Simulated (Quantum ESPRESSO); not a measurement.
# Pair distribution of amorphous silicon

Amorphous silicon at 2.27 g/cm³. 114 atoms were melted at 3500 K with Tersoff's potential (1989) and cooled to 700 K at 10 K/ps, then annealed at 1200 K for 20 ps; the structure is a snapshot at 700 K. g(r) compares the number of pairs at each distance with that of a uniform spread of atoms; distances are smeared by 0.05 Å.

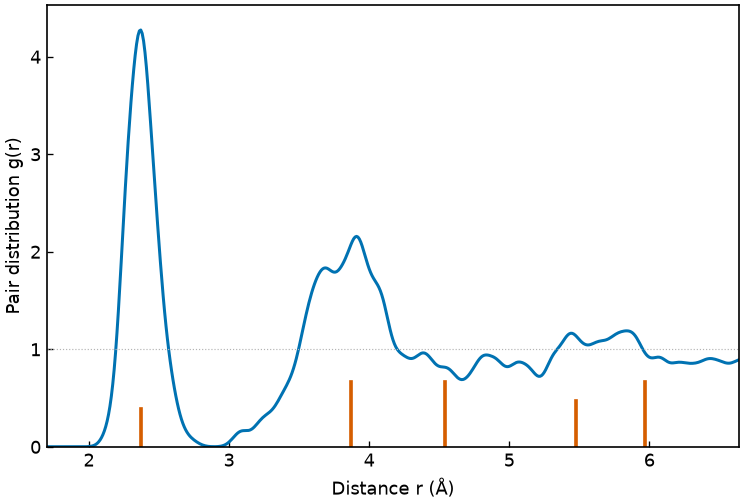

The Si–Si bonds average 2.39 Å, with a spread of 0.10 Å. Any cutoff between 2.75 and 3.04 Å counts the same neighbours: 4.07 for each Si atom on average. Bars mark the neighbour shells that the diamond structure has at this density, taller where they hold more atoms. The second peak, at 3.9 Å, stands near the second shell but is broad; the third shell, at 4.5 Å, has no peak of its own. The curves end at 6.6 Å, half the width of the periodic box.

Values given without a source come from calculations.

Cost of the run (Quantum ESPRESSO's pw.x, SCF, PBE, Si, 114 atoms, k-mesh 1×1×1): 5.9 min of wall time on 4 MPI ranks of Arm Neoverse V1, shared host.

[This study's Quantum ESPRESSO runs used version 7.5.]
